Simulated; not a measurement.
## Nudged elastic band, with input and output: AlH2Cl2F

AlH2Cl2F, computed with RHF/def2-SVP.

It belongs to a series of runs on one base structure; here: band between the two ends. Figures and captions count atoms from 1; the log counts them from 0 in places.

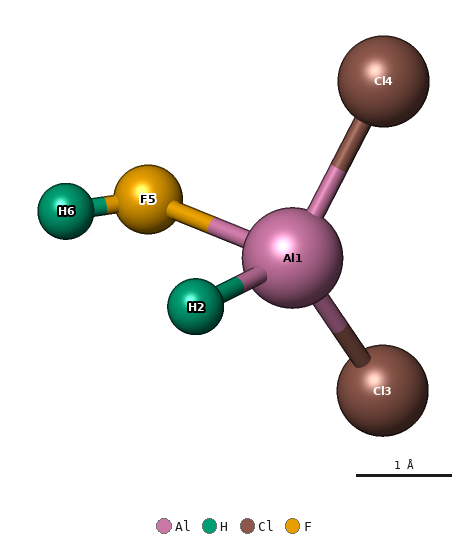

*The input geometry (ball-and-stick view, seen at a tilt; atoms are numbered from 1 in the order of the input). Sticks mark near contacts.*

## The input
```yaml
crystal:
  periodic: [false, false, false]
  atoms:
    - { symbol: Al, position_ang: [0.009395, 0.099976, 0.070273] }
    - { symbol: H, position_ang: [0.006866, 0.721381, 1.507671] }
    - { symbol: Cl, position_ang: [1.809662, 0.066542, -1.032896] }
    - { symbol: Cl, position_ang: [-1.80124, 0.003313, -1.011984] }
    - { symbol: F, position_ang: [0.047678, -1.836224, 0.816827] }
    - { symbol: H, position_ang: [0.05544, -1.953488, 1.722109] }
basis:
  gaussian: { orbitals: def2-SVP }
hamiltonian:
  xc: hf
neb:
  order_check: false
  images: 9
  f_tol: 0.05
  max_iterations: 60
  final_atoms:
    - { symbol: Al, position_ang: [0.02107444, -0.69245286, -0.32164749] }
    - { symbol: H, position_ang: [0.01700059, 0.18024667, 1.83167076] }
    - { symbol: Cl, position_ang: [1.81309516, 0.24017672, -0.81825396] }
    - { symbol: Cl, position_ang: [-1.80764926, 0.17820452, -0.79652889] }
    - { symbol: F, position_ang: [0.05095973, -2.25127049, 0.19561147] }
    - { symbol: H, position_ang: [0.03332033, -0.55340456, 1.98114812] }
  initial_path:
    images:
      - { positions_ang: [[0.009395, 0.099976, 0.070273], [0.006866, 0.721381, 1.507671], [1.809662, 0.066542, -1.032896], [-1.80124, 0.003313, -1.011984], [0.047678, -1.836224, 0.816827], [0.05544, -1.953488, 1.722109]] }
      - { positions_ang: [[0.00719612, 0.08006047, 0.0563505], [0.00572946, 0.57668846, 1.58826817], [1.83332342, 0.05448026, -1.04974586], [-1.82787537, 0.00214219, -1.0318931], [0.05550176, -1.84634339, 0.77857809], [0.05392561, -1.76552799, 1.73044221]] }
      - { positions_ang: [[0.00499724, 0.06014494, 0.04242799], [0.00459293, 0.43199593, 1.66886534], [1.85698484, 0.04241852, -1.06659572], [-1.85451074, 0.00097138, -1.05180219], [0.06332552, -1.85646278, 0.74032917], [0.05241121, -1.57756799, 1.73877541]] }
      - { positions_ang: [[0.00279836, 0.04022941, 0.02850549], [0.00345639, 0.28730339, 1.74946251], [1.88064626, 0.03035678, -1.08344558], [-1.88114611, -0.00019943, -1.07171129], [0.07114928, -1.86658217, 0.70208026], [0.05089682, -1.38960798, 1.74710862]] }
      - { positions_ang: [[0.00059948, 0.02031388, 0.01458299], [0.00231986, 0.14261086, 1.83005968], [1.90430768, 0.01829504, -1.10029545], [-1.90778148, -0.00137024, -1.09162038], [0.07897304, -1.87670156, 0.66383134], [0.04938243, -1.20164798, 1.75544182]] }
      - { positions_ang: [[-0.0015994, 0.00039836, 0.00066048], [0.00118332, -0.00208168, 1.91065685], [1.9279691, 0.0062333, -1.11714531], [-1.93441685, -0.00254105, -1.11152948], [0.0867968, -1.88682095, 0.62558243], [0.04786803, -1.01368797, 1.76377503]] }
      - { positions_ang: [[0.00293536, -0.13817189, -0.06380111], [0.00434678, 0.03438399, 1.89485963], [1.90499431, 0.05302198, -1.05736704], [-1.90906333, 0.03360807, -1.04852936], [0.07962938, -1.95971086, 0.53958824], [0.04495849, -0.92163129, 1.80724965]] }
      - { positions_ang: [[0.00747013, -0.27674213, -0.12826271], [0.00751023, 0.07084966, 1.87906241], [1.88201953, 0.09981067, -0.99758877], [-1.88370981, 0.06975718, -0.98552924], [0.07246197, -2.03260077, 0.45359404], [0.04204895, -0.82957461, 1.85072427]] }
      - { positions_ang: [[0.0120049, -0.41531237, -0.1927243], [0.01067369, 0.10731533, 1.86326519], [1.85904474, 0.14659935, -0.9378105], [-1.85835629, 0.10590629, -0.92252912], [0.06529456, -2.10549068, 0.36759985], [0.03913941, -0.73751792, 1.89419888]] }
      - { positions_ang: [[0.01653967, -0.55388262, -0.2571859], [0.01383714, 0.143781, 1.84746797], [1.83606995, 0.19338804, -0.87803223], [-1.83300278, 0.14205541, -0.85952901], [0.05812714, -2.17838058, 0.28160566], [0.03622987, -0.64546124, 1.9376735]] }
      - { positions_ang: [[0.02107444, -0.69245286, -0.32164749], [0.01700059, 0.18024667, 1.83167076], [1.81309516, 0.24017672, -0.81825396], [-1.80764926, 0.17820452, -0.79652889], [0.05095973, -2.25127049, 0.19561147], [0.03332033, -0.55340456, 1.98114812]] }
```

Launched with:
```bash
dft run input.yaml --threads 1 --pin off --max-ram 2048MiB --backend cpu --events-out ev --progress --plain --runs-dir out
```

## The program's output
```
Engine: dft, x86_64-unknown-linux-gnu
Functional definition: HF
  exchange = exact_x
  correlation = 0
766 factors; integrals over basis functions are off by at most 5.0e-4 eV
mean field evaluation 1: about -34318.3774 eV, gradient 2.3e1 eV
mean field evaluation 2: about -34318.4086 eV, gradient 2.3e1 eV
mean field evaluation 4: about -34319.8645 eV, gradient 2.0e0 eV
mean field evaluation 8: about -34319.8798 eV, gradient 4.8e-5 eV
mean field -34319.87984059 eV, -1261.2323212918 hartree, gradient 1.7e-5 eV, S^2 0.000000; 0 other end points of the search recorded, 0 dependent functions left out
the calculation of the forces begins
reference -34319.87984059 eV, -1261.2323212918 hartree; 29, 29 occupied and 49, 49 virtual orbitals, 766 factors
768 factors; integrals over basis functions are off by at most 6.6e-4 eV
mean field evaluation 16: about -34320.8593 eV, gradient 5.6e-1 eV
mean field -34320.86525249 eV, -1261.2685345110 hartree, gradient 2.6e-5 eV, S^2 0.000000; 0 other end points of the search recorded, 0 dependent functions left out
[... from here on the field's lines of each further geometry are left out, up to the last ...]
NEB iter   1: max|band force component| = 5.124e0 eV/Å  barrier→ = 2.0415 eV  barrier← = 3.0269 eV  Δτ_max = 0.2000 Å  (368 SCF iters)
NEB iter   2: max|band force component| = 2.701e0 eV/Å  barrier→ = 0.8172 eV  barrier← = 1.8026 eV  Δτ_max = 0.1734 Å  (282 SCF iters)
NEB iter   3: max|band force component| = 4.163e0 eV/Å  barrier→ = 0.7874 eV  barrier← = 1.7728 eV  Δτ_max = 0.0906 Å  (280 SCF iters)
NEB iter   4: max|band force component| = 1.559e0 eV/Å  barrier→ = 0.7567 eV  barrier← = 1.7421 eV  Δτ_max = 0.0738 Å  (287 SCF iters)
NEB iter   5: max|band force component| = 4.612e-1 eV/Å  barrier→ = 0.7104 eV  barrier← = 1.6958 eV  CI = image 5  Δτ_max = 0.0857 Å  (293 SCF iters)
NEB iter   6: max|band force component| = 5.479e-1 eV/Å  barrier→ = 0.7006 eV  barrier← = 1.6860 eV  CI = image 5  Δτ_max = 0.0393 Å  (284 SCF iters)
NEB iter   7: max|band force component| = 8.081e-2 eV/Å  barrier→ = 0.6917 eV  barrier← = 1.6771 eV  CI = image 5  Δτ_max = 0.0028 Å  (278 SCF iters)
the calculation of the forces begins
reference -34320.83250737 eV, -1261.2673311501 hartree; 29, 29 occupied and 49, 49 virtual orbitals, 767 factors
768 factors; integrals over basis functions are off by at most 9.2e-4 eV
mean field -34319.18833346 eV, -1261.2069088733 hartree, gradient 1.8e-5 eV, S^2 0.000000; 1 other end points of the search recorded, 0 dependent functions left out
the calculation of the forces begins
reference -34319.18833346 eV, -1261.2069088733 hartree; 29, 29 occupied and 49, 49 virtual orbitals, 768 factors
NEB iter   8: max|band force component| = 2.349e-2 eV/Å  barrier→ = 0.6915 eV  barrier← = 1.6769 eV  CI = image 5  Δτ_max = 0.0000 Å  (523 SCF iters)
```

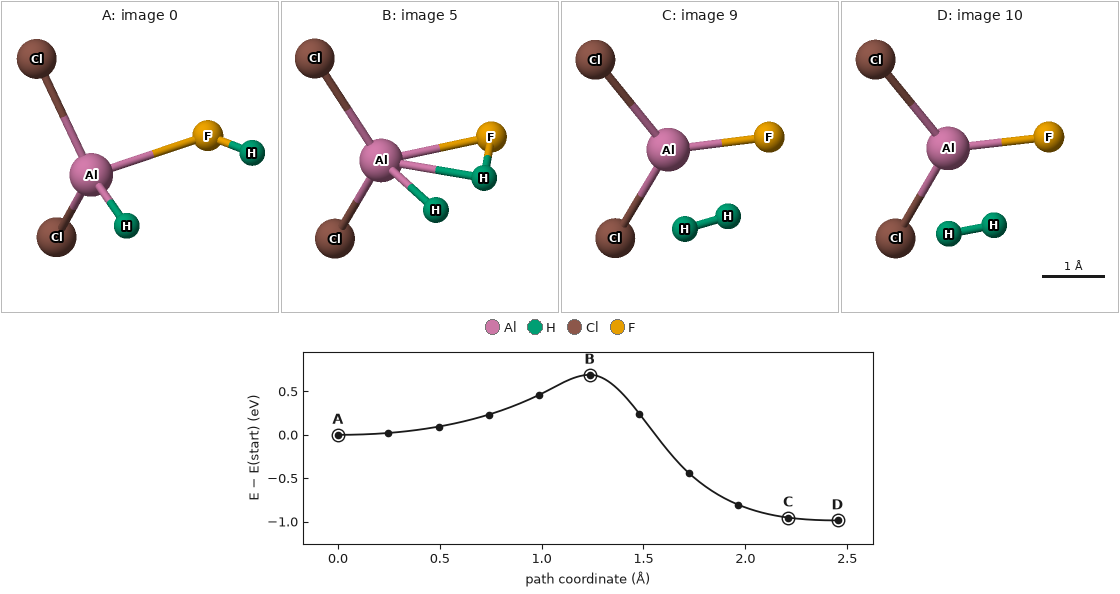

*Images of the last band (counted from 0; ball-and-stick, seen at a tilt) above the energy along the path; the line is a cubic interpolation that uses the forces.*

The highest image is number 5, 0.692 eV above the start and 1.677 eV above the end (the climbing image); the end lies 0.985 eV below the start. The path is 2.45 Å long. The band converged in 8 iterations.

```
Total energy: -34319.18833346 eV, -1261.2069088733 hartree
Atom 0 at     0.017808    -0.262506    -0.038940 Å, force    -0.017415    -0.009553     0.000172 eV/Å
Atom 1 at     0.023020     0.050574     1.638166 Å, force     0.000573     0.000438     0.004996 eV/Å
Atom 2 at     1.828984     0.151869    -0.990117 Å, force     0.007538    -0.001812    -0.000834 eV/Å
Atom 3 at    -1.819296     0.099199    -0.963017 Å, force     0.001480     0.001072    -0.002361 eV/Å
Atom 4 at     0.042263    -1.882124     0.842911 Å, force     0.003070     0.024303     0.002978 eV/Å
Atom 5 at     0.035022    -1.055513     1.582996 Å, force     0.004753    -0.014447    -0.004951 eV/Å
Dipole moment:     0.006251    -0.054142     0.406935 e Å
this run last wrote the band of iteration 8 to [file]
```

## The last band as extended XYZ (Å, eV, eV/Å)
```
6
Properties=species:S:1:pos:R:3:forces:R:3 image=0 energy=-34319.87984
Al    0.0094    0.1000    0.0703    0.0001  -0.0013  -0.0004
H     0.0069    0.7214    1.5077    0.0000   0.0006  -0.0008
Cl    1.8097    0.0665   -1.0329   -0.0011   0.0001   0.0010
Cl   -1.8012    0.0033   -1.0120    0.0011   0.0001   0.0009
F     0.0477   -1.8362    0.8168    0.0000  -0.0001   0.0068
H     0.0554   -1.9535    1.7221   -0.0001   0.0006  -0.0075
6
Properties=species:S:1:pos:R:3:forces:R:3 image=1 energy=-34319.85833
Al    0.0112    0.0519    0.0514   -0.0038   0.0389   0.0126
H     0.0113    0.5642    1.5342   -0.0023   0.1114  -0.0125
Cl    1.8116    0.0932   -1.0464   -0.0048  -0.0168  -0.0029
Cl   -1.8037    0.0274   -1.0234    0.0072  -0.0146  -0.0026
F     0.0481   -1.8573    0.8228    0.0008   0.0163  -0.0109
H     0.0493   -1.7779    1.7334    0.0029  -0.1351   0.0163
6
Properties=species:S:1:pos:R:3:forces:R:3 image=2 energy=-34319.78480
Al    0.0126    0.0007    0.0311   -0.0091   0.1119   0.0297
H     0.0148    0.4157    1.5505   -0.0031   0.2347  -0.0257
Cl    1.8194    0.1115   -1.0435   -0.0121  -0.0307  -0.0270
Cl   -1.8114    0.0469   -1.0196    0.0164  -0.0270  -0.0271
F     0.0466   -1.8791    0.8409    0.0024   0.0172  -0.0430
H     0.0459   -1.5942    1.7126    0.0055  -0.3061   0.0932
6
Properties=species:S:1:pos:R:3:forces:R:3 image=3 energy=-34319.64559
Al    0.0144   -0.0632    0.0117   -0.0147   0.2737   0.0625
H     0.0179    0.2794    1.5656   -0.0039   0.3636  -0.0791
Cl    1.8281    0.1258   -1.0285   -0.0071  -0.0475  -0.0604
Cl   -1.8195    0.0632   -1.0034    0.0130  -0.0436  -0.0613
F     0.0455   -1.8918    0.8665    0.0036  -0.0318  -0.0340
H     0.0414   -1.4119    1.6600    0.0091  -0.5144   0.1723
6
Properties=species:S:1:pos:R:3:forces:R:3 image=4 energy=-34319.41778
Al    0.0164   -0.1546   -0.0101   -0.0279   0.5167   0.1325
H     0.0201    0.1555    1.5927   -0.0042   0.4786  -0.2097
Cl    1.8319    0.1398   -1.0076    0.0210  -0.0652  -0.0820
Cl   -1.8225    0.0808   -0.9821   -0.0069  -0.0631  -0.0803
F     0.0441   -1.8833    0.8811    0.0048  -0.0208   0.1829
H     0.0379   -1.2367    1.5979    0.0131  -0.8461   0.0566
6
Properties=species:S:1:pos:R:3:forces:R:3 image=5 energy=-34319.18833
Al    0.0178   -0.2625   -0.0389   -0.0174  -0.0096   0.0002
H     0.0230    0.0506    1.6382    0.0006   0.0004   0.0050
Cl    1.8290    0.1519   -0.9901    0.0075  -0.0018  -0.0008
Cl   -1.8193    0.0992   -0.9630    0.0015   0.0011  -0.0024
F     0.0423   -1.8821    0.8429    0.0031   0.0243   0.0030
H     0.0350   -1.0555    1.5830    0.0048  -0.0144  -0.0050
6
Properties=species:S:1:pos:R:3:forces:R:3 image=6 energy=-34319.63743
Al    0.0186   -0.3578   -0.0693    0.0060  -1.3022  -0.4187
H     0.0230   -0.0132    1.6866    0.0093  -0.6746   0.5701
Cl    1.8243    0.1746   -0.9712   -0.0579   0.1288   0.1619
Cl   -1.8146    0.1198   -0.9465    0.0567   0.1357   0.1558
F     0.0433   -1.9236    0.7323    0.0057  -0.4697  -1.2903
H     0.0332   -0.8984    1.6401   -0.0198   2.1819   0.8212
6
Properties=species:S:1:pos:R:3:forces:R:3 image=7 energy=-34320.32045
Al    0.0195   -0.4649   -0.1261    0.0056  -0.9924  -0.5224
H     0.0224   -0.0106    1.7422   -0.0017   0.1587   0.4494
Cl    1.8182    0.2044   -0.9435   -0.0491   0.1261   0.1773
Cl   -1.8095    0.1468   -0.9211    0.0467   0.1321   0.1724
F     0.0452   -1.9875    0.6027    0.0081  -0.5298  -1.0187
H     0.0319   -0.7866    1.7180   -0.0097   1.1053   0.7421
6
Properties=species:S:1:pos:R:3:forces:R:3 image=8 energy=-34320.68520
Al    0.0203   -0.5599   -0.1997    0.0004  -0.3949  -0.2962
H     0.0212    0.0419    1.7875   -0.0037   0.2614   0.1640
Cl    1.8126    0.2321   -0.9082   -0.0214   0.0581   0.1156
Cl   -1.8054    0.1721   -0.8874    0.0211   0.0611   0.1132
F     0.0477   -2.0738    0.4752    0.0061  -0.3334  -0.4552
H     0.0314   -0.7109    1.8047   -0.0025   0.3476   0.3585
6
Properties=species:S:1:pos:R:3:forces:R:3 image=9 energy=-34320.83251
Al    0.0207   -0.6355   -0.2675   -0.0001  -0.1028  -0.0877
H     0.0201    0.1088    1.8143   -0.0016   0.0960   0.0310
Cl    1.8095    0.2459   -0.8657   -0.0037   0.0068   0.0507
Cl   -1.8037    0.1844   -0.8452    0.0041   0.0077   0.0499
F     0.0497   -2.1658    0.3414    0.0020  -0.1163  -0.1614
H     0.0315   -0.6364    1.8947   -0.0007   0.1086   0.1175
6
Properties=species:S:1:pos:R:3:forces:R:3 image=10 energy=-34320.86525
Al    0.0211   -0.6925   -0.3216    0.0000   0.0022  -0.0014
H     0.0170    0.1802    1.8317    0.0001  -0.0033  -0.0005
Cl    1.8131    0.2402   -0.8183    0.0002  -0.0016   0.0014
Cl   -1.8076    0.1782   -0.7965   -0.0001  -0.0016   0.0014
F     0.0510   -2.2513    0.1956    0.0000   0.0008  -0.0006
H     0.0333   -0.5534    1.9811   -0.0002   0.0036  -0.0003
```

## Results in brief

| quantity | value |
| --- | --- |
| outcome | converged |
| highest image above the start | 0.692 eV |
| highest image above the end | 1.677 eV |
| hardware | 1 thread of AMD EPYC (Zen 5), 64 GiB of memory available, shared host |
| wall time | 34 s |
| peak memory | 0.16 GiB |

## Remarks

Whether the highest image is a saddle point, and of what order, was not checked.
